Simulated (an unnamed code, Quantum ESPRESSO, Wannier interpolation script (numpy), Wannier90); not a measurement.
# free-standing square Rh monolayer, spacing 2.74 A: Hall conductivities by two programs, part 2 of 2

The same cell of free-standing square Rh monolayer, spacing 2.74 A goes through two programs. Which numbers are robust?

unnamed code, and Quantum ESPRESSO with Wannier90; PBE, plane waves, spinors with spin–orbit coupling; Wannier interpolation.

So far, Hall conductivity along the spin axis (e²/h): step 4 (interpolation on dense meshes) 0.703.

## 8. Wannier90

Level of this step: PBE plane-wave DFT on spinors with spin-orbit coupling, PseudoDojo norm-conserving fully relativistic potentials; Wannier functions (Wannier90).

The subspace is chosen for smoothness across the zone with the frozen states kept; with no localisation steps the functions are the projections of the trial orbitals on that subspace.

w.win reads:

```
num_wann = 18
num_bands = 81
exclude_bands = 1-8
dis_win_max = 26.57
dis_froz_max = 1.37
dis_num_iter = 40
dis_conv_tol = 1e-7
dis_mix_ratio = 0.8
num_iter = 0
conv_tol = 1e-6
conv_window = 4
num_print_cycles = 50
guiding_centres = true
spinors = true
spn_formatted = true
write_u_matrices = true
begin projections
f=0.000000,0.000000,0.500000:s;p;d
end projections
begin unit_cell_cart
ang
 2.74000000 0.00000000 0.00000000
 0.00000000 2.74000000 0.00000000
 0.00000000 0.00000000 14.00000000
end unit_cell_cart
begin atoms_frac
Rh 0.00000000 0.00000000 0.50000000
end atoms_frac
mp_grid = 5 5 1
begin kpoints
 0.0000000000 0.0000000000 0.0000000000
 0.0000000000 0.2000000000 0.0000000000
 0.0000000000 0.4000000000 0.0000000000
 ... (the rest of the uniform mesh)
end kpoints
```

The run is started by

```
$ OMP_NUM_THREADS=1 mpirun -n 2 wannier90.x w > wannier90.out
```

The log of the run:

```text
[excerpt: banners, tables of k-points and intermediate centres left out]
                                    SYSTEM
                                    ------
                              Lattice Vectors (Ang)
                    a_1     2.740000   0.000000   0.000000
                    a_2     0.000000   2.740000   0.000000
                    a_3     0.000000   0.000000  14.000000
                   Unit Cell Volume:     105.10640  (Ang^3)
                        Reciprocal-Space Vectors (Ang^-1)
                    b_1     2.293133   0.000000   0.000000
[...]
 All done: wannier90 exiting
```

Hardware: 2 MPI ranks of Arm Neoverse V1, shared host.

Wannier90's subspace iteration was stopped at its cap, which is common practice; the check of the interpolation is the first test of the model.

Numbers from this step:

- gauge-invariant spread: 17.41 Å²
- diagonal spread: 6.46e-4 Å²
- off-diagonal spread: 10.68 Å²
- total spread: 28.09 Å²

Interpolated by postw90 (geninterp) along a path through the zone, the model misses the run's bands near the Fermi energy by 19 meV r.m.s. (143 meV at most).

## 9. Berry-phase sums

The same sums are made on Wannier90's model.

A script takes Wannier90's subspace and gauge as they are, with no iterations of its own, and reads the exact spin matrices. Pairs of states closer than 0.02 eV are damped in the spin and orbital sums (the key broadening serves the optics alone). Meshes are rounded to multiples of the Wannier mesh, and the results are averaged over the point group, which imposes its zeros and equalities. The cell holds 14.0 Å along the normal, vacuum included. Logs give S/cm of that cell; tables and results give the sheet's conductance, and components with a current or field along the normal have no meaning. The axis is that of the majority spin, which the programs print as a positive magnetization.

berry.in reads:

```
seed = w
model = wannier90
reduce_mesh = true
fermi_energy = -1.62530
temperature = 100
threads = 2
electrons = 9
moments = -0.000 0.000 1.335
meshes = 60 60 1  125 125 1  190 190 1
outer_window = -6.01 26.57
frozen_window = -6.01 1.37
broadening = 0.05
plane = -0.5 -0.5 -0.0  1 0 0  0 1 0
plane_points = 61
node_window = 0.2
node_mesh = 14
```

The run is started by

```
$ python berry.py berry.in
```

The log of the run:

```text
Wannier interpolation of Berry-phase quantities

 bands 81, functions 18, k-points 25 (5 5 1), neighbours 6
 states in the outer window: 67 to 80; frozen: 10 to 14
 subspace: Omega_I = 17.4064 A^2 [...]; least singular value of the projections 1.57e-01; [...]; share on the trial orbitals 0.9872
 total spread 28.0909 A^2
   n      centre (A)                     spread (A^2)
   1    0.0000    0.0000    7.0000     2.1824
   2    0.0000    0.0000    7.0000     2.2298
   3    0.0000    0.0000    7.0000     2.5172
   4    0.0000    0.0000    7.0000     2.5876
   5    0.0000    0.0000    7.0000     2.5919
   6    0.0000    0.0000    7.0000     2.6419
[...]
sums are averaged over 16 operations of the point group (8 with time reversal)
 Fermi level of the model for 9 electrons at 100 K: -1.6850 eV (-60 meV from the typed one)
 model ready after 1 s

 anomalous Hall conductivity at the Fermi level (S/cm)
   mesh            T = 0: yz          zx          xy    |  T: yz          zx          xy       seconds   points summed
   60   60    1          0.0         0.0       232.0  |         0.0         0.0       248.7       1.1      3600
  125  125    1          0.0         0.0       235.6  |         0.0         0.0       233.5       0.7      2275
  190  190    1          0.0         0.0       245.5  |         0.0         0.0       232.9       1.6      5250
 mesh 60 60 1: spin Hall z:xy x:yz y:zx     112.5       0.0       1.6; orbital     468.3    -222.9    -258.0; Nernst   0.000   0.000   0.607
 mesh 125 125 1: spin Hall z:xy x:yz y:zx     105.8       0.1       1.6; orbital     468.4    -222.7    -254.1; Nernst   0.000   0.000   0.696
 mesh 190 190 1: spin Hall z:xy x:yz y:zx     105.9       0.0       1.6; orbital     469.0    -222.8    -252.7; Nernst   0.000   0.000   0.759
 largest part removed by the averaging on the shifted mesh 60 60 1 (noise of model and mesh): ahc 0, shc 0, ohc 5

 at the Fermi level, T = 100 K: states below 8.999, density of states 1.913 /eV a cell
 anomalous Nernst conductivity yz zx xy (A/(m K)):     0.000     0.000     0.759
 plasma energies xx yy zz (eV):    3.692    3.692    0.000
 spin moment of the model (muB):    0.000    0.000    1.492
 orbital moment about the atoms (muB):   0.0000   0.0000   0.1936
 spin Hall conductivity ((hbar/e) S/cm); rows current, columns field
   x         0.0        0.0        0.0
             0.0        0.0        0.0
             0.0       -1.6        0.0
   y         0.0        0.0        0.0
             0.0        0.0        0.0
             1.6        0.0        0.0
   z         0.0      105.9        0.0
          -105.9        0.0        0.0
             0.0        0.0        0.0
 orbital (atom-centred) Hall conductivity ((hbar/e) S/cm); rows current, columns field
   x         0.0        0.0        0.0
             0.0        0.0     -222.8
             0.0      252.7        0.0
   y         0.0        0.0      222.8
             0.0        0.0        0.0
          -252.7        0.0        0.0
   z         0.0      469.0        0.0
          -469.0        0.0        0.0
             0.0        0.0        0.0
[...]
curvature map on 61 x 61 points: largest |Omega| x y z (A^2)        0.0        0.0      641.5

 touching points of neighbouring bands within 0.2 eV: 0 found (0 s; the search isn't exhaustive)
    k (fractional)              lower band  E-EF (eV)  Chern number

 done after 5 s
```

Run time: 5.8 s. Hardware: 2 threads; peak memory 0.13 GiB; 9.4 s of CPU time.

Counting electrons on the dense mesh moves the Fermi energy by -60 meV from the typed one; the mesh and smearing of the self-consistent run and the miss of the model all enter. All sums of the script use the moved value.

The model follows the run's bands within 1.5 eV of the Fermi energy to 19 meV r.m.s. and 143 meV at worst, inside the 50 and 400 meV that were set as limits.

On the meshes from coarse to fine the Hall conductance at 100 K reads 0.899, 0.844 and 0.842 e²/h. The last step changes it by under 1 %, so at the Fermi energy the sum has settled for this model.

On the meshes from coarse to fine the spin Hall component z:xy at 100 K reads 0.407, 0.382 and 0.383 (hbar/e) e²/h. The last step changes it by under 1 %, so at the Fermi energy the sum has settled for this model.

## 10. The two chains compared

Potentials: norm-conserving in the unnamed code, norm-conserving in Quantum ESPRESSO (the same PseudoDojo files). Cutoffs 960 and 1020.4 eV, self-consistent meshes 8×8×1 and 8×8×1, smearing 0.05 and 0.05 eV.

| quantity | unnamed code | Quantum ESPRESSO |
| --- | --- | --- |
| Hall conductivity, xy (e²/h) | 0.703 | 0.842 |
| Nernst conductivity, xy (nA/K) | 1.168 | 1.063 |
| spin Hall conductivity ((hbar/e) e²/h) | 0.28 | 0.383 |
| miss along the path near the Fermi energy, r.m.s. (eV) | 0.009816 | 0.0189 |

The runs together. The anomalous Hall conductivity by shift of the Fermi energy, zero at the neutral filling:

| shift of the Fermi energy (eV) | unnamed code (e²/h) | Quantum ESPRESSO (e²/h) |
| --- | --- | --- |
| -1.50 | -2.33 | -2.37 |
| -1.25 | -1.37 | -1.23 |
| -1.00 | -0.775 | -1.39 |
| -0.75 | -1.80 | -1.25 |
| -0.50 | -0.781 | -1.10 |
| -0.25 | 0.743 | 0.684 |
| 0.00 | 0.703 | 0.842 |
| 0.25 | 0.686 | 0.524 |
| 0.50 | 0.829 | 0.825 |
| 0.75 | 0.283 | 0.493 |
| 1.00 | 0.047 | 0.047 |
| 1.25 | 0.034 | 0.034 |
| 1.50 | 0.027 | 0.028 |

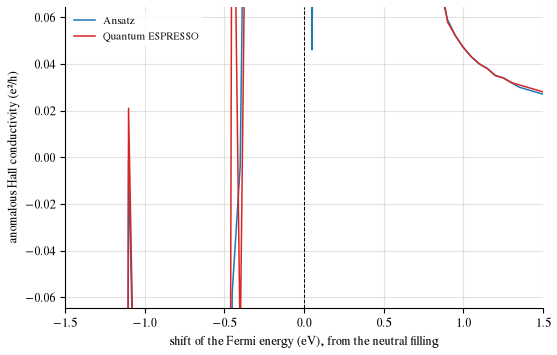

Anomalous Hall conductivity, plotted against shift of the Fermi energy. Below 1 eV the curve runs off the scale.

## 11. By hand

The log gives 232.9 S/cm for a cell 14.00 Å high. A sheet's conductance is that value times the height: 232.9 S/cm × 14.00×10⁻⁸ cm = 3.261×10⁻⁵ S. One quantum is e²/h = 3.874×10⁻⁵ S, so the sheet carries 0.842 e²/h, whatever the vacuum.

## 12. Results

```
Hall conductivity, xy, unnamed           : 0.703 e²/h
Hall conductivity, xy, Quantum ESPRESSO  : 0.842 e²/h
spin Hall conductivity, unnamed          : 0.28 (hbar/e) e²/h
spin Hall conductivity, Quantum ESPRESSO : 0.383 (hbar/e) e²/h
```

In words: The Hall conductivities, 0.703 and 0.842, differ by 17 % of the larger, more than the last mesh step of either sum. The cause can lie in the models or in the self-consistent states themselves; these runs don't tell which. The spin Hall conductivities, 0.28 and 0.383, differ by 27 % of the larger, more than the last mesh step of either sum. The cause can lie in the models or in the self-consistent states themselves; these runs don't tell which. A shift of the Fermi energy by ±0.1 eV moves the largest component of the unnamed-code model between 0.046 and 1.46 e²/h, so doping, disorder or another functional can change it much. Leaving out the off-diagonal position elements (the tight-binding limit) moves the Hall vector by 1.6 %. Over the scan the two curves (xy) lie furthest apart at a shift of -1.00 eV (-0.775 against -1.39), which is 23 % of the larger curve's peak. Both models are summed by one script on like meshes, so this tests the states and the Wannier functions, not the sum. The spin operators differ too: projected for the unnamed code, exact for Quantum ESPRESSO. The self-consistent runs give net moments of 1.40 and 1.40 μB a cell. In the results only the spin Hall component with the spin along the moments is given; where spin–orbit splittings are small, it also hangs on the damping of close pairs (0.02 eV here). Only the intrinsic part is computed; wherever there are carriers, scattering adds side-jump and skew parts of either sign. The typed magnetic state was kept; it was not shown to be the lowest, and a real sample may order otherwise. The atoms were not relaxed.

[Logs and program files are shortened in this print: banners, set-up blocks, solver, clock and traceback lines can be left out without a mark of their own.]

[Logs are printed without paths, hosts, clocks, repeated set-up lines and the standing remarks that a program may print on its own settings, such as how far it seeks lower states.]

[Hosts, paths, dates, database ids (printed as entryN), source tags and the programs' standing remarks are cut or masked in the printed files.]

[Where a cell is said to come from a database of computed structures, the database is the Materials Project.]

[Lattice constants of own cells that a recipe calls measured were typed without a cited source.]

[This study's Quantum ESPRESSO runs used version 7.5.]
